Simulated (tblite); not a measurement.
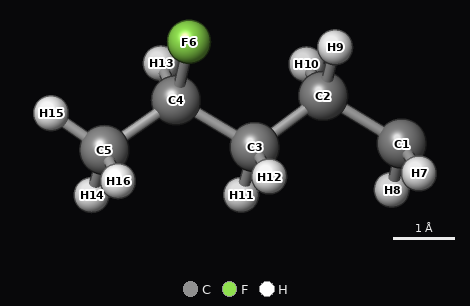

*The input geometry (ball-and-stick view, seen at a tilt; atoms are numbered from 1 in the order of the input).*

Bond lengths as drawn: C–C 1.49 to 1.53 Å, C–F 1.41 Å and C–H 1.08 to 1.12 Å.

Run report: C$_{5}$H$_{10}$F, geometry relaxation (part 1 of 2)

- system: C$_{5}$H$_{10}$F, multiplicity 2
- method: GFN2-xTB geometry optimisation, gas phase (tblite 0.8.0)

## Input file
```
{"job": {"kind": "relax", "xc": "GFN2-xTB", "basis": "xTB"}, "charge": 0, "multiplicity": 2}
C      2.528200     0.027300    -0.258000
C      1.282200    -0.109600     0.624100
C      0.006900     0.060700    -0.124700
C     -1.238600    -0.060900     0.748900
C     -2.549600     0.148200     0.042400
F     -1.264200    -1.358200     1.293400
H      2.492300    -0.696800    -1.064100
H      2.548000     1.033600    -0.695600
H      1.304000    -1.117000     1.100700
H      1.331800     0.614900     1.458800
H     -0.041600     1.056700    -0.588600
H     -0.079100    -0.681800    -0.925900
H     -1.168500     0.598300     1.652000
H     -2.571400     1.163000    -0.367700
H     -3.392800     0.021500     0.707300
H     -2.642700    -0.550400    -0.771500
```

The first line tells a small driver script what to run in tblite; the rest is the geometry in Å.

Run on 1 CPU thread, shared host.

Launch command:
```bash
OMP_NUM_THREADS=1 python <driver script> task.json out
```

## Log
```
step      E/eV     max force
  0    -556.22006    2.747
  1    -556.42471    1.686
  2    -556.49207    0.906
  3    -556.53730    0.759
  4    -556.56634    0.519
  5    -556.57562    0.203
  6    -556.57892    0.138
  7    -556.58342    0.232
  8    -556.58839    0.292
  9    -556.59457    0.251
 10    -556.60142    0.209
 11    -556.60846    0.245
 12    -556.61402    0.176
 13    -556.61716    0.115
 14    -556.61857    0.080
 15    -556.61931    0.063
 16    -556.61981    0.055
 17    -556.62020    0.056
 18    -556.62060    0.055
 19    -556.62111    0.057
 20    -556.62180    0.064
 21    -556.62268    0.074
 22    -556.62366    0.088
 23    -556.62468    0.082
 24    -556.62566    0.081
 25    -556.62655    0.073
 26    -556.62735    0.079
 27    -556.62797    0.062
 28    -556.62834    0.039
 29    -556.62852    0.031
 30    -556.62862    0.022
 31    -556.62871    0.026
 32    -556.62880    0.025
 33    -556.62888    0.029
 34    -556.62894    0.015
 35    -556.62897    0.013
 36    -556.62899    0.011
 37    -556.62901    0.013
 38    -556.62903    0.009
```

## Trajectory as extended XYZ (Å, eV, eV/Å), 30 of the 39 frames kept, from step=0 to step=38
```
16
Properties=species:S:1:pos:R:3:forces:R:3 step=0 energy=-556.22006
C     2.5282    0.0273   -0.2580   -2.5910   0.6570  -0.6330
C     1.2822   -0.1096    0.6241    2.2130  -0.6840   1.3490
C     0.0069    0.0607   -0.1247   -1.2310   0.4620  -1.0180
C    -1.2386   -0.0609    0.7489    0.2700  -0.4240   1.3510
C    -2.5496    0.1482    0.0424    0.0190   0.6990  -0.4600
F    -1.2642   -1.3582    1.2934    0.0640   0.3090  -0.1470
H     2.4923   -0.6968   -1.0641    0.6140  -0.2870   0.2700
H     2.5480    1.0336   -0.6956    0.6670  -0.2260   0.4540
H     1.3040   -1.1170    1.1007   -0.0960   0.4580  -0.3080
H     1.3318    0.6149    1.4588   -0.0010  -0.1080  -0.3650
H    -0.0416    1.0567   -0.5886    0.1060  -0.1340   0.0110
H    -0.0791   -0.6818   -0.9259    0.0780   0.0180   0.0410
H    -1.1685    0.5983    1.6520    0.0540  -0.2550  -0.5230
H    -2.5714    1.1630   -0.3677   -0.0770  -0.1720   0.0750
H    -3.3928    0.0215    0.7073   -0.0290  -0.0460   0.1950
H    -2.6427   -0.5504   -0.7715   -0.0590  -0.2690  -0.2910
16
Properties=species:S:1:pos:R:3:forces:R:3 step=1 energy=-556.42471
C     2.4912    0.0367   -0.2671   -1.5700   0.1720  -0.5900
C     1.3138   -0.1194    0.6434    0.2980  -0.0170   0.0940
C    -0.0107    0.0673   -0.1392   -0.0680  -0.0370   0.2720
C    -1.2348   -0.0670    0.7682   -0.0540  -0.2030   0.1600
C    -2.5493    0.1581    0.0358    0.0340  -0.0350   0.0260
F    -1.2632   -1.3538    1.2913    0.0630   0.0390   0.0070
H     2.5011   -0.7009   -1.0602    0.4810  -0.2310   0.2580
H     2.5575    1.0304   -0.6892    0.5070   0.1340   0.2870
H     1.3026   -1.1105    1.0963    0.0110  -0.0940  -0.0280
H     1.3318    0.6133    1.4536    0.0980   0.0690  -0.0540
H    -0.0401    1.0547   -0.5885    0.0560   0.1530  -0.1090
H    -0.0780   -0.6815   -0.9253    0.0090  -0.0680  -0.0820
H    -1.1678    0.5946    1.6445    0.0970  -0.0060  -0.0810
H    -2.5725    1.1605   -0.3666   -0.0500   0.1820  -0.0660
H    -3.3932    0.0208    0.7101    0.0930   0.0160   0.0130
H    -2.6435   -0.5542   -0.7757   -0.0060  -0.0750  -0.1080
16
Properties=species:S:1:pos:R:3:forces:R:3 step=3 energy=-556.53730
C     2.4144    0.0479   -0.3022   -0.0930   0.0610  -0.3940
C     1.3234   -0.1225    0.6542   -0.7360   0.0750  -0.1680
C    -0.0187    0.0673   -0.1318    0.0520  -0.0530   0.1460
C    -1.2367   -0.0754    0.7768   -0.0970   0.0910  -0.2120
C    -2.5476    0.1591    0.0338   -0.0160  -0.0680  -0.0030
F    -1.2600   -1.3543    1.2929    0.0170  -0.1500   0.1030
H     2.5273   -0.7155   -1.0476    0.2510  -0.2510   0.0360
H     2.5855    1.0387   -0.6735    0.2710   0.2460   0.1150
H     1.3038   -1.1148    1.0943    0.0750  -0.1590   0.0420
H     1.3380    0.6174    1.4506    0.1380   0.1180   0.0830
H    -0.0369    1.0589   -0.5919    0.0150  -0.0790   0.0670
H    -0.0771   -0.6829   -0.9266    0.0050   0.0620   0.1000
H    -1.1627    0.5942    1.6405    0.0480   0.0380   0.0780
H    -2.5749    1.1670   -0.3687    0.0010  -0.0030   0.0070
H    -3.3889    0.0215    0.7115    0.0520   0.0170  -0.0240
H    -2.6438   -0.5576   -0.7808    0.0170   0.0550   0.0250
16
Properties=species:S:1:pos:R:3:forces:R:3 step=4 energy=-556.56634
C     2.3807    0.0546   -0.3263    0.1840   0.0190  -0.1820
C     1.3104   -0.1227    0.6558   -0.4620   0.0750  -0.2250
C    -0.0220    0.0666   -0.1269   -0.0560  -0.0260   0.0380
C    -1.2396   -0.0765    0.7762   -0.0910   0.0710  -0.0960
C    -2.5473    0.1588    0.0322   -0.0400  -0.0320   0.0060
F    -1.2583   -1.3581    1.2961   -0.0140  -0.0450   0.0530
H     2.5442   -0.7278   -1.0418    0.1600  -0.1330   0.0240
H     2.6037    1.0479   -0.6641    0.1620   0.1160   0.0770
H     1.3061   -1.1199    1.0942    0.0530  -0.0290   0.0010
H     1.3439    0.6218    1.4512    0.0920   0.0320   0.0210
H    -0.0352    1.0580   -0.5912   -0.0140  -0.1040   0.1030
H    -0.0765   -0.6816   -0.9243   -0.0110   0.0510   0.1070
H    -1.1595    0.5948    1.6403    0.0050  -0.0030   0.0480
H    -2.5759    1.1689   -0.3692    0.0150  -0.0590   0.0230
H    -3.3861    0.0221    0.7117    0.0030   0.0070  -0.0210
H    -2.6435   -0.5578   -0.7823    0.0130   0.0580   0.0230
16
Properties=species:S:1:pos:R:3:forces:R:3 step=5 energy=-556.57562
C     2.3667    0.0582   -0.3407    0.1820  -0.0050  -0.0190
C     1.2986   -0.1217    0.6530   -0.0960   0.0470  -0.1720
C    -0.0255    0.0661   -0.1244   -0.1200  -0.0060  -0.0060
C    -1.2424   -0.0763    0.7754   -0.0720   0.0230   0.0070
C    -2.5480    0.1583    0.0315   -0.0440  -0.0120   0.0180
F    -1.2578   -1.3600    1.2982   -0.0340   0.0250   0.0190
H     2.5553   -0.7357   -1.0383    0.1230  -0.0460   0.0300
H     2.6153    1.0537   -0.6581    0.1140   0.0160   0.0570
H     1.3080   -1.1221    1.0938    0.0240   0.0840  -0.0550
H     1.3482    0.6241    1.4514    0.0450  -0.0400  -0.0640
H    -0.0347    1.0558   -0.5891   -0.0420  -0.0550   0.0830
H    -0.0765   -0.6803   -0.9215   -0.0350   0.0070   0.0630
H    -1.1579    0.5947    1.6407   -0.0230  -0.0210   0.0240
H    -2.5761    1.1688   -0.3690    0.0160  -0.0530   0.0190
H    -3.3848    0.0225    0.7115   -0.0410  -0.0010  -0.0080
H    -2.6431   -0.5570   -0.7829    0.0050   0.0370   0.0030
16
Properties=species:S:1:pos:R:3:forces:R:3 step=7 energy=-556.58342
C     2.3673    0.0600   -0.3498    0.0400  -0.0170   0.0870
C     1.2889   -0.1184    0.6415    0.2320  -0.0050  -0.0090
C    -0.0348    0.0654   -0.1229   -0.0370   0.0070  -0.0180
C    -1.2486   -0.0754    0.7762   -0.0150  -0.0380   0.0910
C    -2.5512    0.1573    0.0324   -0.0390   0.0050   0.0210
F    -1.2599   -1.3595    1.3008   -0.0540   0.0230   0.0160
H     2.5706   -0.7431   -1.0339    0.1140   0.0300   0.0320
H     2.6304    1.0579   -0.6507    0.1030  -0.0570   0.0260
H     1.3104   -1.1176    1.0893   -0.0090   0.0960  -0.1010
H     1.3533    0.6227    1.4463   -0.0070  -0.0360  -0.1260
H    -0.0377    1.0524   -0.5834   -0.0900   0.0650  -0.0030
H    -0.0793   -0.6799   -0.9167   -0.0850  -0.0570  -0.0290
H    -1.1587    0.5935    1.6425   -0.0490  -0.0050   0.0200
H    -2.5754    1.1660   -0.3678   -0.0030   0.0100   0.0040
H    -3.3873    0.0225    0.7111   -0.0890  -0.0110   0.0090
H    -2.6428   -0.5546   -0.7834   -0.0120  -0.0090  -0.0200
16
Properties=species:S:1:pos:R:3:forces:R:3 step=8 energy=-556.58839
C     2.3726    0.0602   -0.3525   -0.0250  -0.0130   0.0800
C     1.2870   -0.1158    0.6322    0.2830  -0.0270   0.0670
C    -0.0418    0.0649   -0.1223    0.0560   0.0120  -0.0220
C    -1.2534   -0.0754    0.7785    0.0290  -0.0550   0.0940
C    -2.5547    0.1565    0.0338   -0.0270   0.0100   0.0180
F    -1.2630   -1.3586    1.3030   -0.0600  -0.0110   0.0310
H     2.5835   -0.7469   -1.0305    0.1120   0.0680   0.0370
H     2.6427    1.0591   -0.6455    0.1050  -0.0890   0.0100
H     1.3119   -1.1117    1.0836   -0.0180   0.0220  -0.0970
H     1.3565    0.6206    1.4394   -0.0240   0.0220  -0.1120
H    -0.0423    1.0515   -0.5791   -0.1160   0.1140  -0.0540
H    -0.0837   -0.6811   -0.9139   -0.1110  -0.0690  -0.0680
H    -1.1608    0.5925    1.6447   -0.0600   0.0130   0.0290
H    -2.5749    1.1641   -0.3669   -0.0200   0.0480   0.0000
H    -3.3916    0.0223    0.7109   -0.1000  -0.0140   0.0070
H    -2.6429   -0.5529   -0.7841   -0.0230  -0.0310  -0.0180
16
Properties=species:S:1:pos:R:3:forces:R:3 step=9 energy=-556.59457
C     2.3802    0.0602   -0.3549   -0.0540  -0.0040   0.0330
C     1.2884   -0.1128    0.6207    0.2220  -0.0380   0.1100
C    -0.0497    0.0645   -0.1219    0.1420   0.0160  -0.0250
C    -1.2592   -0.0761    0.7828    0.0730  -0.0530   0.0580
C    -2.5597    0.1555    0.0361   -0.0030   0.0120   0.0130
F    -1.2683   -1.3580    1.3068   -0.0570  -0.0520   0.0490
H     2.6026   -0.7508   -1.0253    0.1060   0.0960   0.0380
H     2.6609    1.0591   -0.6384    0.1060  -0.1070  -0.0080
H     1.3136   -1.1041    1.0743   -0.0170  -0.0990  -0.0670
H     1.3605    0.6187    1.4287   -0.0320   0.1100  -0.0580
H    -0.0508    1.0523   -0.5744   -0.1330   0.1210  -0.0960
H    -0.0916   -0.6837   -0.9114   -0.1260  -0.0480  -0.0840
H    -1.1648    0.5916    1.6483   -0.0650   0.0280   0.0380
H    -2.5746    1.1623   -0.3655   -0.0410   0.0720   0.0050
H    -3.3991    0.0216    0.7107   -0.0860  -0.0130  -0.0100
H    -2.6434   -0.5511   -0.7851   -0.0350  -0.0410   0.0030
16
Properties=species:S:1:pos:R:3:forces:R:3 step=10 energy=-556.60142
C     2.3879    0.0603   -0.3582   -0.0320   0.0050  -0.0240
C     1.2926   -0.1099    0.6090    0.0740  -0.0380   0.1110
C    -0.0564    0.0643   -0.1220    0.1690   0.0170  -0.0240
C    -1.2647   -0.0777    0.7885    0.0940  -0.0290  -0.0010
C    -2.5656    0.1545    0.0389    0.0280   0.0110   0.0080
F    -1.2754   -1.3583    1.3122   -0.0420  -0.0730   0.0570
H     2.6274   -0.7538   -1.0185    0.0940   0.1010   0.0310
H     2.6847    1.0573   -0.6300    0.1030  -0.1010  -0.0230
H     1.3154   -1.0978    1.0626   -0.0070  -0.2080  -0.0220
H     1.3648    0.6190    1.4156   -0.0310   0.1840   0.0120
H    -0.0631    1.0549   -0.5706   -0.1300   0.0740  -0.1110
H    -0.1031   -0.6872   -0.9097   -0.1170   0.0060  -0.0710
H    -1.1705    0.5910    1.6532   -0.0610   0.0260   0.0360
H    -2.5750    1.1615   -0.3636   -0.0590   0.0680   0.0220
H    -3.4092    0.0207    0.7101   -0.0420  -0.0070  -0.0380
H    -2.6446   -0.5496   -0.7860   -0.0430  -0.0360   0.0380
16
Properties=species:S:1:pos:R:3:forces:R:3 step=12 energy=-556.61402
C     2.3972    0.0620   -0.3692    0.0500   0.0060  -0.0420
C     1.3015   -0.1065    0.5922   -0.1560  -0.0160   0.0330
C    -0.0632    0.0649   -0.1231    0.0210   0.0020   0.0030
C    -1.2709   -0.0819    0.7992    0.0340   0.0300  -0.0670
C    -2.5746    0.1535    0.0443    0.0630   0.0070   0.0000
F    -1.2907   -1.3623    1.3255    0.0180  -0.0060   0.0090
H     2.6824   -0.7560   -1.0028    0.0480   0.0440   0.0050
H     2.7386    1.0497   -0.6138    0.0640  -0.0410  -0.0240
H     1.3191   -1.0977    1.0391    0.0140  -0.1730   0.0320
H     1.3721    0.6300    1.3914   -0.0240   0.1330   0.0620
H    -0.0931    1.0615   -0.5688   -0.0550  -0.0890  -0.0680
H    -0.1309   -0.6919   -0.9092   -0.0330   0.1150  -0.0100
H    -1.1842    0.5905    1.6637   -0.0210  -0.0190  -0.0080
H    -2.5796    1.1628   -0.3583   -0.0620   0.0040   0.0570
H    -3.4291    0.0189    0.7063    0.0750   0.0050  -0.0650
H    -2.6494   -0.5485   -0.7851   -0.0360  -0.0040   0.0830
16
Properties=species:S:1:pos:R:3:forces:R:3 step=13 energy=-556.61716
C     2.3973    0.0630   -0.3737    0.0410  -0.0030   0.0100
C     1.3015   -0.1065    0.5904   -0.1150  -0.0030  -0.0060
C    -0.0639    0.0653   -0.1234   -0.0450  -0.0050   0.0160
C    -1.2711   -0.0828    0.8007   -0.0060   0.0310  -0.0430
C    -2.5751    0.1537    0.0455    0.0450   0.0070  -0.0020
F    -1.2939   -1.3636    1.3291    0.0350   0.0320  -0.0190
H     2.6978   -0.7554   -0.9985    0.0280   0.0130   0.0000
H     2.7542    1.0467   -0.6102    0.0410  -0.0170  -0.0120
H     1.3202   -1.1025    1.0340    0.0120  -0.0550   0.0220
H     1.3732    0.6366    1.3869   -0.0290   0.0360   0.0260
H    -0.1020    1.0616   -0.5708   -0.0190  -0.1050  -0.0440
H    -0.1388   -0.6904   -0.9098    0.0000   0.1050  -0.0060
H    -1.1881    0.5901    1.6660   -0.0030  -0.0290  -0.0220
H    -2.5825    1.1639   -0.3557   -0.0470  -0.0090   0.0530
H    -3.4322    0.0185    0.7039    0.0840   0.0030  -0.0370
H    -2.6517   -0.5487   -0.7831   -0.0220  -0.0020   0.0630
16
Properties=species:S:1:pos:R:3:forces:R:3 step=14 energy=-556.61857
C     2.3969    0.0634   -0.3753    0.0180  -0.0100   0.0460
C     1.2998   -0.1069    0.5905   -0.0410   0.0020  -0.0180
C    -0.0646    0.0653   -0.1231   -0.0520  -0.0070   0.0150
C    -1.2710   -0.0826    0.8005   -0.0190   0.0190  -0.0120
C    -2.5741    0.1540    0.0458    0.0200   0.0070  -0.0040
F    -1.2942   -1.3636    1.3300    0.0360   0.0380  -0.0290
H     2.7038   -0.7548   -0.9969    0.0160  -0.0020   0.0020
H     2.7606    1.0451   -0.6092    0.0250  -0.0080   0.0000
H     1.3208   -1.1059    1.0328    0.0030   0.0270   0.0070
H     1.3729    0.6401    1.3860   -0.0350  -0.0270  -0.0060
H    -0.1056    1.0598   -0.5729   -0.0030  -0.0720  -0.0340
H    -0.1416   -0.6878   -0.9105    0.0080   0.0660  -0.0190
H    -1.1895    0.5894    1.6662    0.0060  -0.0200  -0.0180
H    -2.5847    1.1643   -0.3537   -0.0320  -0.0010   0.0380
H    -3.4314    0.0184    0.7022    0.0610  -0.0020  -0.0010
H    -2.6530   -0.5490   -0.7810   -0.0110  -0.0080   0.0320
16
Properties=species:S:1:pos:R:3:forces:R:3 step=16 energy=-556.61981
C     2.3990    0.0627   -0.3729   -0.0070  -0.0080   0.0350
C     1.2973   -0.1070    0.5896    0.0260   0.0020  -0.0080
C    -0.0668    0.0651   -0.1225   -0.0010   0.0000  -0.0190
C    -1.2715   -0.0816    0.7997    0.0010  -0.0010   0.0090
C    -2.5727    0.1545    0.0459   -0.0160   0.0030  -0.0010
F    -1.2927   -1.3619    1.3291    0.0210   0.0000  -0.0160
H     2.7077   -0.7539   -0.9959    0.0040  -0.0130   0.0150
H     2.7653    1.0432   -0.6089    0.0120  -0.0030   0.0170
H     1.3211   -1.1066    1.0324   -0.0110   0.0490   0.0000
H     1.3704    0.6408    1.3851   -0.0360  -0.0400  -0.0130
H    -0.1082    1.0555   -0.5763    0.0040   0.0100  -0.0320
H    -0.1432   -0.6831   -0.9125    0.0000  -0.0060  -0.0370
H    -1.1902    0.5883    1.6658    0.0110   0.0120   0.0030
H    -2.5878    1.1649   -0.3506   -0.0160   0.0220   0.0080
H    -3.4282    0.0181    0.7016    0.0080  -0.0120   0.0480
H    -2.6544   -0.5498   -0.7782    0.0010  -0.0150  -0.0090
16
Properties=species:S:1:pos:R:3:forces:R:3 step=17 energy=-556.62020
C     2.4011    0.0621   -0.3705   -0.0050  -0.0020   0.0070
C     1.2969   -0.1068    0.5885    0.0170   0.0030  -0.0040
C    -0.0677    0.0650   -0.1229    0.0190   0.0050  -0.0370
C    -1.2718   -0.0812    0.7996    0.0140  -0.0030   0.0010
C    -2.5728    0.1547    0.0460   -0.0210   0.0000   0.0050
F    -1.2917   -1.3612    1.3284    0.0140  -0.0160  -0.0070
H     2.7093   -0.7538   -0.9952    0.0010  -0.0150   0.0210
H     2.7672    1.0423   -0.6085    0.0100  -0.0010   0.0230
H     1.3209   -1.1053    1.0321   -0.0160   0.0220   0.0050
H     1.3686    0.6398    1.3842   -0.0320  -0.0180   0.0010
H    -0.1094    1.0542   -0.5782    0.0060   0.0340  -0.0290
H    -0.1441   -0.6816   -0.9140   -0.0040  -0.0250  -0.0340
H    -1.1904    0.5881    1.6658    0.0120   0.0190   0.0060
H    -2.5892    1.1655   -0.3491   -0.0120   0.0190   0.0010
H    -3.4271    0.0177    0.7025   -0.0060  -0.0140   0.0540
H    -2.6549   -0.5504   -0.7773    0.0020  -0.0090  -0.0140
16
Properties=species:S:1:pos:R:3:forces:R:3 step=18 energy=-556.62060
C     2.4033    0.0614   -0.3681    0.0030   0.0040  -0.0210
C     1.2968   -0.1065    0.5873   -0.0040   0.0040  -0.0030
C    -0.0683    0.0650   -0.1241    0.0260   0.0100  -0.0480
C    -1.2718   -0.0808    0.7995    0.0220  -0.0010  -0.0140
C    -2.5733    0.1549    0.0463   -0.0180  -0.0040   0.0140
F    -1.2906   -1.3609    1.3277    0.0080  -0.0220  -0.0020
H     2.7112   -0.7539   -0.9940   -0.0010  -0.0160   0.0270
H     2.7697    1.0413   -0.6075    0.0080   0.0010   0.0280
H     1.3205   -1.1036    1.0318   -0.0190  -0.0100   0.0100
H     1.3661    0.6387    1.3833   -0.0240   0.0090   0.0160
H    -0.1106    1.0535   -0.5807    0.0090   0.0430  -0.0220
H    -0.1451   -0.6805   -0.9162   -0.0040  -0.0340  -0.0240
H    -1.1904    0.5883    1.6660    0.0150   0.0180   0.0000
H    -2.5910    1.1665   -0.3476   -0.0110   0.0060  -0.0020
H    -3.4261    0.0170    0.7045   -0.0110  -0.0140   0.0500
H    -2.6554   -0.5511   -0.7766    0.0010   0.0050  -0.0090
16
Properties=species:S:1:pos:R:3:forces:R:3 step=20 energy=-556.62180
C     2.4076    0.0601   -0.3639    0.0180   0.0120  -0.0480
C     1.2954   -0.1056    0.5836   -0.0420   0.0060  -0.0030
C    -0.0691    0.0657   -0.1307    0.0100   0.0130  -0.0420
C    -1.2705   -0.0796    0.7980    0.0210   0.0080  -0.0440
C    -2.5756    0.1553    0.0483    0.0020  -0.0120   0.0370
F    -1.2862   -1.3608    1.3250    0.0020   0.0030  -0.0070
H     2.7179   -0.7561   -0.9878   -0.0050  -0.0120   0.0330
H     2.7791    1.0386   -0.6018    0.0030   0.0010   0.0330
H     1.3178   -1.1002    1.0315   -0.0290  -0.0570   0.0020
H     1.3571    0.6367    1.3817   -0.0030   0.0560   0.0220
H    -0.1133    1.0538   -0.5899    0.0200   0.0300   0.0040
H    -0.1483   -0.6792   -0.9244    0.0030  -0.0280   0.0130
H    -1.1889    0.5898    1.6658    0.0270  -0.0080  -0.0360
H    -2.5975    1.1693   -0.3428   -0.0090  -0.0470   0.0060
H    -3.4232    0.0138    0.7137   -0.0050  -0.0120   0.0120
H    -2.6571   -0.5525   -0.7748   -0.0130   0.0470   0.0200
```

Run time: the GFN2-xTB geometry optimisation behind this (16 atoms in its input) took 0.31 s on one thread of Arm Neoverse N1. The machine was shared with other jobs.
